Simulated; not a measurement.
Ta₃TiN₄: geometry relaxation (part 1 of 2)

Ta₃TiN₄ (P-6m2, 8 atoms in the cell), computed with DFT PBE, scalar-relativistic, plane waves, PAW, no spin polarisation.

The structure was made by a generator, so it may or may not be a known phase. Figures and captions count atoms from 1; the log counts them from 0 in places.

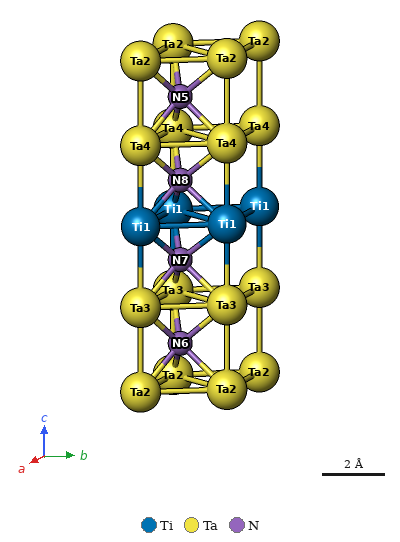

Fig. 1: The starting structure (ball-and-stick view of the cell of the calculation, seen slightly off an axis; atoms are numbered from 1 in the order of the input).

**The input**
```yaml
crystal:
  lattice:
    - [2.8138847259, -2.76e-08, 0.0]
    - [-1.406942339, 2.4368956697, 0.0]
    - [0.0, 0.0, 10.9547664823]
  atoms:
    - { symbol: Ti, position: [0.0, 0.0, 0.5] }
    - { symbol: Ta, position: [0.0, 0.0, 0.0] }
    - { symbol: Ta, position: [0.0, 0.0, 0.2555529906] }
    - { symbol: Ta, position: [0.0, 0.0, 0.7444470094] }
    - { symbol: "N", position: [0.6666666667, 0.3333333333, 0.8727585868] }
    - { symbol: "N", position: [0.6666666667, 0.3333333333, 0.1272414132] }
    - { symbol: "N", position: [0.6666666667, 0.3333333333, 0.3799967499] }
    - { symbol: "N", position: [0.6666666667, 0.3333333333, 0.6200032501] }
basis:
  ecutwfc: 420
kpoints:
  mp_grid: { grid: [12, 12, 4] }
hamiltonian:
  xc: pbe
scf:
  occupations: { method: gaussian, width: 0.1 }
output:
  forces: true
  stress: true
  eigenvalues: true
relax:
  adjacent_minimum: "off"
  f_tol: 0.01
  max_steps: 30
  cell: { stress_tol: 0.1, fix: [volume] }
```

Run on 4 threads of Arm Neoverse V2, 24 GiB of memory available, shared host.

Launch command:
```bash
dft run input.yaml --threads 4 --pin off --max-ram 8192MiB --backend cpu --events-out ev --progress --plain --runs-dir out
```

**What the program printed**
```
Engine: dft, aarch64-unknown-linux-gnu
Pseudopotentials: kind: paw
Pseudopotential: Ti, paw, valence charge 12, recommended cutoff 420 eV (normal), Ti.paw
Pseudopotential: Ta, paw, valence charge 13, recommended cutoff 420 eV (normal), Ta.paw
Pseudopotential: N, paw, valence charge 5, recommended cutoff 420 eV (normal), N.paw
Functional definition: PBE
  parameter kappa = 0.804
  parameter beta = 0.06672455060314922
  exchange = pbe_x(kappa = kappa, mu = beta*pi^2/3)
  correlation = pbe_c(beta = beta)
Crystal: 8 atoms, lattice volume = 75.118 Å³
Basis set: ecut = 420 eV, 1465 PW (Γ), exchange–correlation on 40×40×150 points (8 copies of the dense FFT grid, shifted against one another)
Bands: 44, of which v1, the nominal top of the filled ones, is band 36 counted from 1 (35 counted from 0)
Symmetry: 12 space group operations
Space group: P-6m2 (ITA 187), of the structure as read, at distance tolerance 4.2e-5 Å
k-points: 57 of 576 (time reversal used)
Non-local potential: Ti, projectors of the file, l = 0: 3, l = 1: 2, l = 2: 3, l = 3: 1
Non-local potential: Ta, projectors of the file, l = 0: 3, l = 1: 2, l = 2: 2, l = 3: 1
Non-local potential: N, projectors of the file, l = 0: 2, l = 1: 2, l = 2: 1
PAW form: soft (Blöchl's): semilocal exchange-correlation on the pseudo side does not see the compensation charge
PAW one-centre angular grid: Ti, 590 points (default); XC on 64 Gauss nodes
PAW one-centre angular grid: Ta, 590 points (default); XC on 64 Gauss nodes
PAW one-centre angular grid: N, 110 points (default); XC on 64 Gauss nodes
Initial density: superposition of atomic densities (neutral atoms: chi_scale 0, normalization atom), corrected by the library's trained network
Initial wavefunctions: pseudopotential atomic-orbital guess
Functional: x = pbe(κ = 0.804, μ = 0.2195149727645171), c = pbe(β = 0.06672455060314922)
SCF iter   1: F=—  HF=-33840.636075 eV  |F-HF|=—  |Δ(HF+E_count)|=         —  Δρ=1.24e-2  dr2=3.37e-1  ethr=1.77e-3  ⟨swp⟩=5.6  Hψ=9838  notcnv=0
preconditioner: auto → Kerker (q_TF=auto, 2.703 Å⁻¹)  [metal: Δε(μ)=0.072 eV  Ē_g=10.082 eV  σ=0.100 eV  W_gap=0.39  n_scr=26 (ndim 8)  ℏωp=26.8 eV  f_vac=0.000  D(μ)=2.14/eV (n_scr^D=6)]
SCF iter   2: F=—  HF=-33840.618582 eV  |F-HF|=—  |Δ(HF+E_count)|=   1.75e-2  Δρ=6.75e-3  dr2=1.37e-1  ethr=4.74e-4  ⟨swp⟩=1.1  Hψ=2979  notcnv=0  defer=4
SCF iter   3: F=—  HF=-33840.608733 eV  |F-HF|=—  |Δ(HF+E_count)|=   9.85e-3  Δρ=1.47e-3  dr2=1.33e-2  ethr=1.94e-4  ⟨swp⟩=1.4  Hψ=2439  notcnv=0  defer=4
SCF iter   4: F=—  HF=-33840.607659 eV  |F-HF|=—  |Δ(HF+E_count)|=   1.07e-3  Δρ=5.57e-4  dr2=1.10e-3  ethr=1.88e-5  ⟨swp⟩=1.4  Hψ=2445  notcnv=0  defer=4
SCF iter   5: F=—  HF=-33840.607606 eV  |F-HF|=—  |Δ(HF+E_count)|=   5.37e-5  Δρ=1.50e-4  dr2=3.53e-5  ethr=1.54e-6  ⟨swp⟩=2.0  Hψ=2835  notcnv=0  defer=4
SCF iter   6: F=—  HF=-33840.607624 eV  |F-HF|=—  |Δ(HF+E_count)|=   1.81e-5  Δρ=3.87e-5  dr2=3.33e-6  ethr=4.97e-8  ⟨swp⟩=2.0  Hψ=3380  notcnv=0  defer=125
SCF iter   7: F=—  HF=-33840.607623 eV  |F-HF|=—  |Δ(HF+E_count)|=   2.28e-7  Δρ=8.30e-6  dr2=1.08e-7  ethr=4.69e-9  ⟨swp⟩=2.0  Hψ=3255  notcnv=0  defer=130
SCF iter   8: F=-33840.607623 eV  HF=-33840.607623 eV  |F-HF|=2.12e-9  |Δ(HF+E_count)|=  7.28e-12  Δρ=2.58e-6  dr2=4.78e-9  ethr=1.41e-10  ⟨swp⟩=10.5  Hψ=9982  notcnv=0
SCF 1 converged in 8 iterations: F = -33840.607623 eV  dr2 = 4.78e-9
  greatest PAW one-centre occupation: 1.000 electrons in one spin orbital (limit 2), on the Ta atom at site 3 (counted from 0), in its partial waves of l = 0
relax step   1: F+E_penalty+E_count = -33840.60762337 eV  Δ(F+E_penalty+E_count) = +0.000e0 eV  max|allowed force component| = 1.522e-1 eV/Å  Δτ_max = 0.0000 Å  P = +52.264 GPa  Ω = 75.118 Å³  fix = [volume]  reactions: volume +52.264 GPa  (8 SCF iters, dr2 threshold 1.00e-7 eV, accepted)
Initial density: handed on by an earlier stage of this run
Initial wavefunctions: those handed on with the density
iter 1 solved again at ethr=2.87e-6 eV; its pass at ethr=3.10e-3 eV (dr2=2.04e-3 eV) is discarded
SCF iter   1: F=—  HF=-33840.608127 eV  |F-HF|=—  |Δ(HF+E_count)|=         —  Δρ=1.32e-3  dr2=2.18e-3  ethr=2.87e-6  ⟨swp⟩=2.3  Hψ=11933  notcnv=0
preconditioner: auto → Kerker (q_TF=auto, 2.703 Å⁻¹)  [metal: Δε(μ)=0.061 eV  Ē_g=10.148 eV  σ=0.100 eV  W_gap=0.33  n_scr=26 (ndim 8)  ℏωp=26.8 eV  f_vac=0.000  D(μ)=1.52/eV (n_scr^D=6)]
SCF iter   2: F=—  HF=-33840.607883 eV  |F-HF|=—  |Δ(HF+E_count)|=   2.44e-4  Δρ=7.12e-4  dr2=6.33e-4  ethr=2.87e-6  ⟨swp⟩=1.0  Hψ=2508  notcnv=0
SCF iter   3: F=—  HF=-33840.607784 eV  |F-HF|=—  |Δ(HF+E_count)|=   9.98e-5  Δρ=1.36e-4  dr2=1.57e-5  ethr=8.92e-7  ⟨swp⟩=1.8  Hψ=2682  notcnv=0
SCF iter   4: F=—  HF=-33840.607779 eV  |F-HF|=—  |Δ(HF+E_count)|=   4.48e-6  Δρ=4.72e-5  dr2=2.30e-6  ethr=2.21e-8  ⟨swp⟩=2.0  Hψ=3577  notcnv=0
iter 5 did not close the SCF: its close was put off for the readings that it lacked (scf_convergence_deferred on its scf_iter line)
SCF iter   5: F=-33840.607779 eV  HF=-33840.607779 eV  |F-HF|=4.27e-8  |Δ(HF+E_count)|=   3.99e-7  Δρ=9.41e-6  dr2=6.89e-8  ethr=3.23e-9  ⟨swp⟩=2.8  Hψ=4133  notcnv=0
SCF iter   6: F=-33840.607779 eV  HF=-33840.607779 eV  |F-HF|=8.41e-9  |Δ(HF+E_count)|=   4.59e-9  Δρ=2.19e-6  dr2=1.04e-8  ethr=9.71e-11  ⟨swp⟩=3.4  Hψ=8013  notcnv=0
SCF 2 converged in 6 iterations: F = -33840.607779 eV  dr2 = 1.04e-8
  greatest PAW one-centre occupation: 1.000 electrons in one spin orbital (limit 2), on the Ta atom at site 2 (counted from 0), in its partial waves of l = 0
relax step   2: F+E_penalty+E_count = -33840.60777875 eV  Δ(F+E_penalty+E_count) = -1.554e-4 eV  max|allowed force component| = 9.392e-2 eV/Å  Δτ_max = 0.0057 Å  P = +51.946 GPa  Ω = 75.118 Å³  energy of the carried Pulay correction = -1.271e-16 eV  fix = [volume]  reactions: volume +51.946 GPa  (6 SCF iters, dr2 threshold 8.00e-7 eV, accepted)
iter 1 solved again at ethr=3.58e-7 eV; its pass at ethr=3.10e-3 eV (dr2=2.54e-4 eV) is discarded
SCF iter   1: F=—  HF=-33840.609307 eV  |F-HF|=—  |Δ(HF+E_count)|=         —  Δρ=5.63e-4  dr2=2.92e-4  ethr=3.58e-7  ⟨swp⟩=3.0  Hψ=12243  notcnv=0
preconditioner: auto → Kerker (q_TF=auto, 2.703 Å⁻¹)  [metal: Δε(μ)=0.070 eV  Ē_g=10.155 eV  σ=0.100 eV  W_gap=0.37  n_scr=26 (ndim 8)  ℏωp=26.8 eV  f_vac=0.000  D(μ)=1.59/eV (n_scr^D=6)]
SCF iter   2: F=—  HF=-33840.609276 eV  |F-HF|=—  |Δ(HF+E_count)|=   3.09e-5  Δρ=3.20e-4  dr2=9.23e-5  ethr=3.58e-7  ⟨swp⟩=1.1  Hψ=2511  notcnv=0
SCF iter   3: F=—  HF=-33840.609245 eV  |F-HF|=—  |Δ(HF+E_count)|=   3.10e-5  Δρ=6.25e-5  dr2=4.86e-6  ethr=1.30e-7  ⟨swp⟩=2.7  Hψ=4147  notcnv=0
SCF iter   4: F=—  HF=-33840.609244 eV  |F-HF|=—  |Δ(HF+E_count)|=   1.13e-6  Δρ=2.10e-5  dr2=8.51e-7  ethr=6.85e-9  ⟨swp⟩=2.0  Hψ=3327  notcnv=0
iter 5 did not close the SCF: its close was put off for the readings that it lacked (scf_convergence_deferred on its scf_iter line)
SCF iter   5: F=-33840.609244 eV  HF=-33840.609244 eV  |F-HF|=4.64e-8  |Δ(HF+E_count)|=   7.15e-8  Δρ=3.87e-6  dr2=5.03e-8  ethr=1.20e-9  ⟨swp⟩=1.4  Hψ=2564  notcnv=0
SCF iter   6: F=-33840.609244 eV  HF=-33840.609244 eV  |F-HF|=4.05e-9  |Δ(HF+E_count)|=   4.25e-9  Δρ=1.28e-6  dr2=4.63e-9  ethr=7.08e-11  ⟨swp⟩=2.6  Hψ=7082  notcnv=0
SCF 3 converged in 6 iterations: F = -33840.609244 eV  dr2 = 4.63e-9
relax step   3: F+E_penalty+E_count = -33840.60924398 eV  Δ(F+E_penalty+E_count) = -1.465e-3 eV  max|allowed force component| = 6.105e-2 eV/Å  Δτ_max = 0.0008 Å  P = +52.055 GPa  Ω = 75.118 Å³  energy of the carried Pulay correction = -4.238e-17 eV  fix = [volume]  reactions: volume +52.055 GPa  (6 SCF iters, dr2 threshold 8.00e-7 eV, accepted)
iter 1 solved again at ethr=4.68e-7 eV; its pass at ethr=3.10e-3 eV (dr2=3.32e-4 eV) is discarded
SCF iter   1: F=—  HF=-33840.609311 eV  |F-HF|=—  |Δ(HF+E_count)|=         —  Δρ=2.53e-4  dr2=3.10e-4  ethr=4.68e-7  ⟨swp⟩=1.1  Hψ=9536  notcnv=0
preconditioner: auto → Kerker (q_TF=auto, 2.703 Å⁻¹)  [metal: Δε(μ)=0.070 eV  Ē_g=10.155 eV  σ=0.100 eV  W_gap=0.38  n_scr=26 (ndim 8)  ℏωp=26.8 eV  f_vac=0.000  D(μ)=1.55/eV (n_scr^D=6)]
SCF iter   2: F=—  HF=-33840.609301 eV  |F-HF|=—  |Δ(HF+E_count)|=   9.87e-6  Δρ=1.33e-4  dr2=1.32e-4  ethr=4.37e-7  ⟨swp⟩=1.0  Hψ=2508  notcnv=0
SCF iter   3: F=—  HF=-33840.609317 eV  |F-HF|=—  |Δ(HF+E_count)|=   1.54e-5  Δρ=2.92e-5  dr2=6.21e-6  ethr=1.86e-7  ⟨swp⟩=1.0  Hψ=2509  notcnv=0
SCF iter   4: F=—  HF=-33840.609316 eV  |F-HF|=—  |Δ(HF+E_count)|=   6.08e-7  Δρ=1.19e-5  dr2=5.60e-7  ethr=8.75e-9  ⟨swp⟩=1.1  Hψ=2513  notcnv=0
iter 5 did not close the SCF: its close was put off for the readings that it lacked (scf_convergence_deferred on its scf_iter line)
SCF iter   5: F=-33840.609316 eV  HF=-33840.609316 eV  |F-HF|=1.02e-8  |Δ(HF+E_count)|=   5.39e-8  Δρ=4.53e-6  dr2=1.57e-8  ethr=7.89e-10  ⟨swp⟩=2.0  Hψ=3077  notcnv=0
SCF iter   6: F=-33840.609316 eV  HF=-33840.609316 eV  |F-HF|=2.31e-9  |Δ(HF+E_count)|=   1.38e-9  Δρ=1.60e-6  dr2=2.99e-9  ethr=2.21e-11  ⟨swp⟩=2.6  Hψ=8263  notcnv=0
SCF 4 converged in 6 iterations: F = -33840.609316 eV  dr2 = 2.99e-9
relax step   4: F+E_penalty+E_count = -33840.60931623 eV  Δ(F+E_penalty+E_count) = -7.225e-5 eV  max|allowed force component| = 1.734e-2 eV/Å  Δτ_max = 0.0011 Å  P = +52.056 GPa  Ω = 75.118 Å³  energy of the carried Pulay correction = +1.695e-16 eV  fix = [volume]  reactions: volume +52.056 GPa  (6 SCF iters, dr2 threshold 2.33e-7 eV, accepted)
iter 1 solved again at ethr=1.10e-7 eV; its pass at ethr=3.10e-3 eV (dr2=7.78e-5 eV) is discarded
SCF iter   1: F=—  HF=-33840.609304 eV  |F-HF|=—  |Δ(HF+E_count)|=         —  Δρ=1.11e-4  dr2=7.49e-5  ethr=1.10e-7  ⟨swp⟩=1.2  Hψ=9535  notcnv=0
preconditioner: auto → Kerker (q_TF=auto, 2.703 Å⁻¹)  [metal: Δε(μ)=0.069 eV  Ē_g=10.155 eV  σ=0.100 eV  W_gap=0.37  n_scr=26 (ndim 8)  ℏωp=26.8 eV  f_vac=0.000  D(μ)=1.56/eV (n_scr^D=6)]
SCF iter   2: F=—  HF=-33840.609324 eV  |F-HF|=—  |Δ(HF+E_count)|=   2.09e-5  Δρ=5.83e-5  dr2=3.07e-5  ethr=1.05e-7  ⟨swp⟩=1.0  Hψ=2508  notcnv=0
SCF iter   3: F=—  HF=-33840.609323 eV  |F-HF|=—  |Δ(HF+E_count)|=   1.11e-6  Δρ=1.33e-5  dr2=1.38e-6  ethr=4.32e-8  ⟨swp⟩=1.0  Hψ=2508  notcnv=0
SCF iter   4: F=—  HF=-33840.609326 eV  |F-HF|=—  |Δ(HF+E_count)|=   2.68e-6  Δρ=5.21e-6  dr2=1.08e-7  ethr=1.95e-9  ⟨swp⟩=1.1  Hψ=2514  notcnv=0
iter 5 did not close the SCF: its close was put off for the readings that it lacked (scf_convergence_deferred on its scf_iter line)
SCF iter   5: F=-33840.609326 eV  HF=-33840.609326 eV  |F-HF|=5.97e-10  |Δ(HF+E_count)|=   1.21e-8  Δρ=1.55e-6  dr2=1.58e-9  ethr=1.52e-10  ⟨swp⟩=2.0  Hψ=3091  notcnv=0
SCF iter   6: F=-33840.609326 eV  HF=-33840.609326 eV  |F-HF|=1.82e-10  |Δ(HF+E_count)|=  5.82e-11  Δρ=6.51e-7  dr2=3.02e-10  ethr=2.22e-12  ⟨swp⟩=2.1  Hψ=8197  notcnv=0
SCF 5 converged in 6 iterations: F = -33840.609326 eV  dr2 = 3.02e-10
relax step   5: F+E_penalty+E_count = -33840.60932604 eV  Δ(F+E_penalty+E_count) = -9.810e-6 eV  max|allowed force component| = 2.282e-3 eV/Å  Δτ_max = 0.0003 Å  P = +52.049 GPa  Ω = 75.118 Å³  energy of the carried Pulay correction = +8.476e-17 eV  fix = [volume]  reactions: volume +52.049 GPa  (6 SCF iters, dr2 threshold 1.88e-8 eV, accepted)
Initial wavefunctions: pseudopotential atomic-orbital guess (no wavefunctions were taken with the density)
iter 1 solved again at ethr=1.69e-7 eV; its pass at ethr=3.10e-3 eV (dr2=1.20e-4 eV) is discarded
SCF iter   1: F=—  HF=-33840.609339 eV  |F-HF|=—  |Δ(HF+E_count)|=         —  Δρ=1.11e-5  dr2=8.60e-9  ethr=1.69e-7  ⟨swp⟩=3.4  Hψ=16315  notcnv=0
eigensolver tolerance schedule: the retry pair's looser diagonalisation over-reported the residual by 13933.40 of it (diagonalisation noise at 3.14 of the residual, at the tolerance the schedule requests for it); recorded, not acted on — ethr = c·dr2/N_el stays at c = 1.0e-1
preconditioner: auto → Kerker (q_TF=auto, 2.703 Å⁻¹)  [metal: Δε(μ)=0.070 eV  Ē_g=10.155 eV  σ=0.100 eV  W_gap=0.37  n_scr=26 (ndim 8)  ℏωp=26.8 eV  f_vac=0.000  D(μ)=1.57/eV (n_scr^D=6)]
SCF iter   2: F=—  HF=-33840.609365 eV  |F-HF|=—  |Δ(HF+E_count)|=   2.55e-5  Δρ=6.16e-6  dr2=3.03e-9  ethr=1.21e-11  ⟨swp⟩=3.1  Hψ=5577  notcnv=0
iter 3 did not close the SCF: its close was put off for the readings that it lacked (scf_convergence_deferred on its scf_iter line)
SCF iter   3: F=-33840.609365 eV  HF=-33840.609365 eV  |F-HF|=2.18e-11  |Δ(HF+E_count)|=   1.18e-8  Δρ=9.13e-7  dr2=2.38e-10  ethr=4.26e-12  ⟨swp⟩=2.0  Hψ=3600  notcnv=0
iter 4 did not close the SCF: its close was put off for the readings that it lacked (scf_convergence_deferred on its scf_iter line)
SCF iter   4: F=-33840.609365 eV  HF=-33840.609365 eV  |F-HF|=2.18e-11  |Δ(HF+E_count)|=  1.53e-10  Δρ=3.04e-7  dr2=3.85e-11  ethr=1.00e-12  ⟨swp⟩=1.0  Hψ=2510  notcnv=0
iter 5 did not close the SCF: its close was put off for the readings that it lacked (scf_convergence_deferred on its scf_iter line)
SCF iter   5: F=-33840.609365 eV  HF=-33840.609365 eV  |F-HF|=7.28e-12  |Δ(HF+E_count)|=  1.46e-11  Δρ=1.08e-7  dr2=6.81e-12  ethr=1.00e-12  ⟨swp⟩=1.0  Hψ=2508  notcnv=0
iter 6 did not close the SCF: its close was put off for the readings that it lacked (scf_convergence_deferred on its scf_iter line)
SCF iter   6: F=-33840.609365 eV  HF=-33840.609365 eV  |F-HF|=7.28e-12  |Δ(HF+E_count)|=  1.46e-11  Δρ=4.05e-8  dr2=1.58e-12  ethr=1.00e-12  ⟨swp⟩=1.0  Hψ=2508  notcnv=0
SCF iter   7: F=-33840.609365 eV  HF=-33840.609365 eV  |F-HF|=0.00e0  |Δ(HF+E_count)|=    0.00e0  Δρ=1.87e-8  dr2=2.85e-13  ethr=1.00e-12  ⟨swp⟩=2.5  Hψ=6095  notcnv=0
SCF 6 converged in 7 iterations: F = -33840.609365 eV  dr2 = 2.85e-13
relax step   6: F+E_penalty+E_count = -33840.60936482 eV  Δ(F+E_penalty+E_count) = -3.878e-5 eV  max|allowed force component| = 2.269e-3 eV/Å  Δτ_max = 0.0000 Å  P = +52.049 GPa  Ω = 75.118 Å³  fix = [volume]  reactions: volume +52.049 GPa  stress off target by 1.24e-2 GPa on what of the cell is left free  SCF on the basis re-selected at this cell (its energy is not comparable with the rows above)  (7 SCF iters)
```

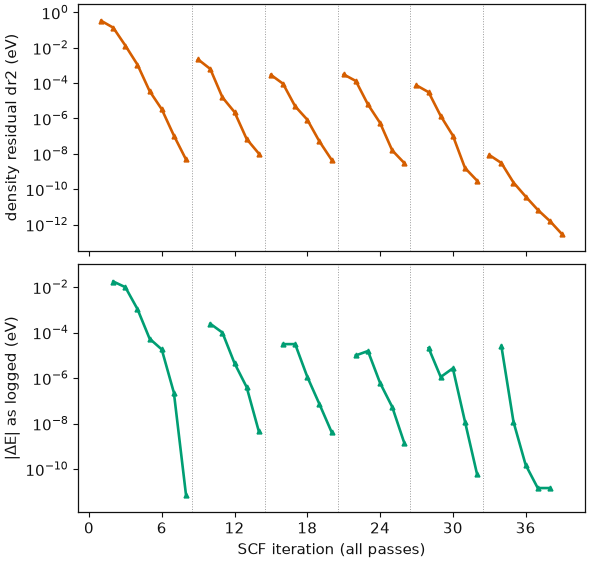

Fig. 2: Convergence of the self-consistent field: density residual dr2 and size of the energy change against the SCF iteration. The dotted lines part the SCF passes of the relaxation: geometry steps, rejected trials and re-solves on a re-selected basis. The 6 passes take 6 to 8 iterations each, 39 in all.

The PBE fixed-volume relaxation behind this (8 atoms in its input) took 30 s of wall time on 4 threads of Arm Neoverse V2. The machine was shared, and the program was a development build.
